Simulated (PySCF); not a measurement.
```xyz
27
charge 0, multiplicity 1
C     5.4677   -0.3002    0.4827
C     4.1927   -0.2127   -0.2113
C     3.1386   -0.1360   -0.8096
C     1.8437   -0.0685   -1.4638
C     1.0691    1.2514   -1.1581
Si   -0.8082    0.9794   -1.2156
C    -1.2257   -0.0139    0.3453
C    -0.1227   -1.0704    0.6175
Si    0.7610   -1.5710   -0.9827
C    -0.6064   -1.6092   -2.3173
Cl   -0.0214   -2.5132   -3.7752
C    -1.0751   -0.1979   -2.6887
H     5.8689    0.6997    0.7120
H     5.3735   -0.8482    1.4337
H     6.2167   -0.8258   -0.1309
H     1.9844   -0.1610   -2.5565
H     1.3973    2.0512   -1.8419
H     1.3301    1.5927   -0.1425
H    -1.5871    2.2476   -1.3516
H    -1.3678    0.6436    1.2188
H    -2.1978   -0.5095    0.1798
H    -0.5286   -1.9474    1.1479
H     0.6549   -0.6500    1.2787
H     1.5204   -2.8483   -0.9052
H    -1.4540   -2.1976   -1.9321
H    -2.1068   -0.2048   -3.0753
H    -0.4396    0.1881   -3.5035
```

Describe the molecule in this file.

It has 27 atoms: 9 carbon, 15 hydrogen, 1 chlorine and 2 silicon (C₉H₁₅ClSi₂). SMILES: `CC#C[C@@H]1C[Si@@H]2CC[Si@H]1[C@H](Cl)C2`. Independent rings (smallest set): 2 of 6 members. Among its groups: alkyne, C–Cl bond, Si–H bond. This geometry has C1 symmetry. Coordination: 7 C tetrahedral; 2 C linear; 2 Si tetrahedral.

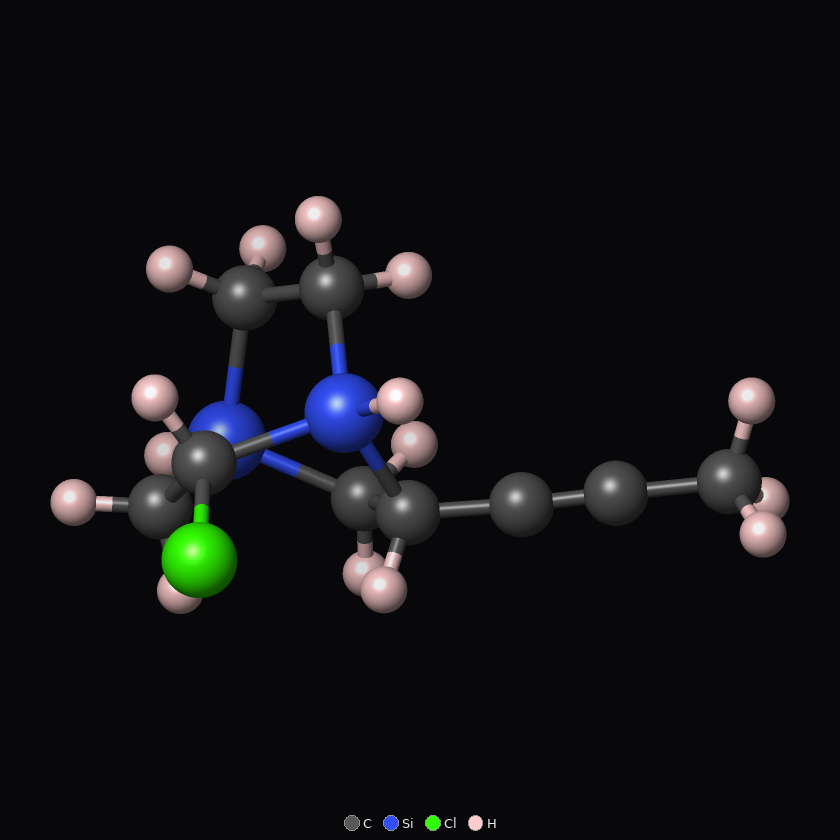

Simulated data, not a measurement (program: PySCF).

Run time: the B3LYP/pcJ-1 indirect spin-spin coupling run behind this (27 atoms in its input) took 4.6 min of wall time on 2 threads of Intel Xeon Platinum 8488C, with a peak memory of 4.3 GiB. The host was shared with other jobs, which can slow a run.
